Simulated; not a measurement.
# Free-standing square Ni monolayer, spacing 2.48 A from above and from the side

Free-standing square Ni monolayer, spacing 2.48 A; a = 2.480 Å in the plane. The atoms were relaxed with PBE.

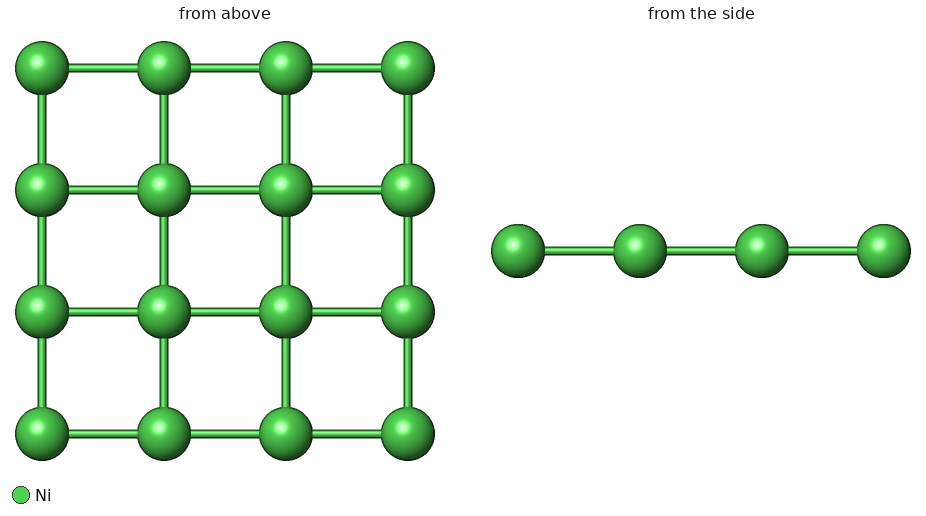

All atoms lie in one plane. Around each Ni lie four Ni, in a flat square, 2.48 Å away.

Cost of the run (relaxation of atoms, PBE, spin-polarised, Ni, 1 atom, k-mesh 18×18×1, cutoff 420 eV): 2.7 s of wall time on 4 threads of Arm Neoverse V1, shared host.
